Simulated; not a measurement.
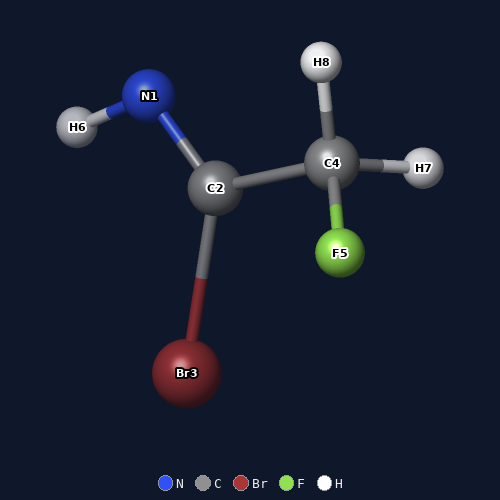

The system is C2H3BrFN, SMILES N=C(Br)CF; the picture shows the reference structure. Coordinates scanned: (1) dihedral N1–C2–C4–F5; (2) dihedral H6–N1–C2–C4. Nothing is relaxed (all other coordinates rigid). The grid has 9 × 9 points. Points are written as (first, second). Energies: eV, counted from the relaxed molecule at the same level. Energies and slopes of some neighbouring points disagree (a jump in structure or state, or too coarse a mesh). The dihedral twists a double bond; near 90° a spin-restricted reference is unreliable. All numbers below come from RKS PBE0-D4/def2-SVP.

Its coordinates:

```xyz
8

N    -1.2110   -0.2520    0.9633
C    -0.1159    0.1056    0.4790
Br    1.2728    1.0144    1.4599
C     0.2681   -0.1987   -0.9447
F     0.9523    0.8211   -1.5244
H    -1.3111   -0.0382    1.9572
H     0.8978   -1.1067   -0.9462
H    -0.6610   -0.4028   -1.5000
```

Range: dihedral N1–C2–C4–F5 from −180 to 140°; dihedral H6–N1–C2–C4 from −180 to 140°.

Question: What landscape does the calculation give?

Answer: The lowest grid point is at (140°, −180°), 0.006 eV from the relaxed molecule at the same level. Some other grid points that lie below all their computed neighbours, which need not make them true minima: (−140°, −180°) (0.007 eV higher); (20°, −180°) (0.030 eV higher); (20°, −20°) (0.22 eV higher). The highest grid point, (−60°, −100°), lies 1.74 eV above the lowest.

| dihedral H6–N1–C2–C4 ↓, dihedral N1–C2–C4–F5 → | −180 | −140 | −100 | −60 | −20 | 20 | 60 | 100 | 140 |
| --- | --- | --- | --- | --- | --- | --- | --- | --- | --- |
| 140 | 0.50 | 0.58 | 0.61 | 0.61 | 0.52 | 0.53 | 0.68 | 0.62 | 0.43 |
| 100 | 1.45 | 1.59 | 1.70 | 1.62 | 1.49 | 1.53 | 1.71 | 1.71 | 1.49 |
| 60 | 1.26 | 1.25 | 1.42 | 1.40 | 1.20 | 1.24 | 1.40 | 1.44 | 1.37 |
| 20 | 0.45 | 0.41 | 0.51 | 0.50 | 0.29 | 0.31 | 0.51 | 0.53 | 0.47 |
| −20 | 0.40 | 0.43 | 0.47 | 0.47 | 0.28 | 0.23 | 0.44 | 0.47 | 0.36 |
| −60 | 1.17 | 1.28 | 1.34 | 1.31 | 1.16 | 1.09 | 1.28 | 1.33 | 1.15 |
| −100 | 1.48 | 1.52 | 1.73 | 1.75 | 1.57 | 1.50 | 1.63 | 1.73 | 1.60 |
| −140 | 0.56 | 0.50 | 0.67 | 0.76 | 0.61 | 0.57 | 0.66 | 0.67 | 0.63 |
| −180 | 0.04 | 0.01 | 0.09 | 0.17 | 0.05 | 0.04 | 0.16 | 0.10 | 0.01 |

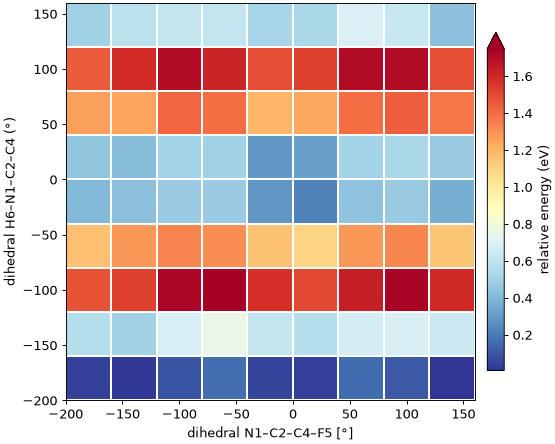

In the figure: one coloured cell a grid point, one colour for all values above the top of the scale.

Each point was launched as `dft run input.yaml --threads 1 --pin off --max-ram 2560MiB --backend cpu --events-out ev --progress --plain --runs-dir out`. The whole map (81 points run) took 9.8 min on 1 thread of Intel(R) Xeon(R) Platinum 8375C CPU @ 2.90GHz (Ice Lake), on a shared host.
